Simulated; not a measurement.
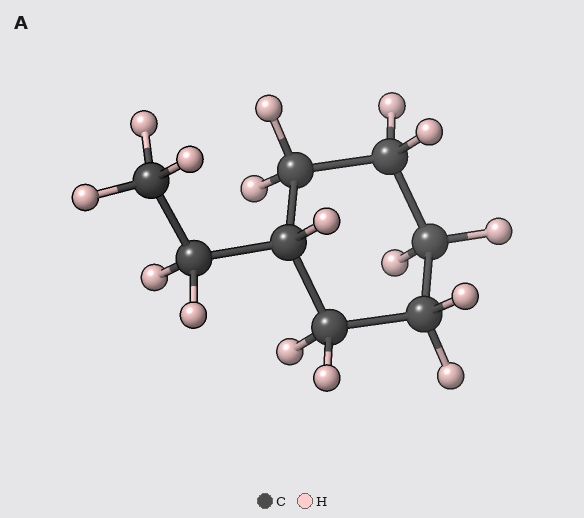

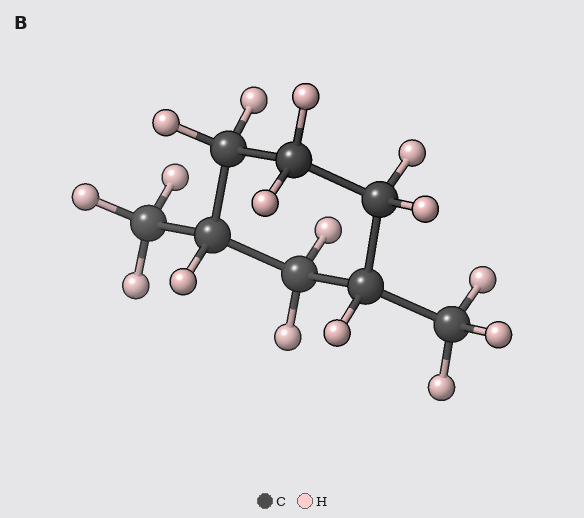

2 stationary structures of one formula. Geometries: PBE0-D4/def2-TZVP. Electronic energies: CCSD(T)/CBS (MP2 limit from def2-TZVPP and def2-QZVPP plus CCSD(T) − MP2), without zero-point energy. No frequency run is at hand to confirm each as a minimum. Each is one conformer, not always the lowest.

> How are they related?

They are constitutional isomers of C8H16: A `CCC1CCCCC1`, B `C[C@@H]1CCC[C@H](C)C1`.

> Which structure is the most stable?

B is lowest; A lies 0.111 eV above it.
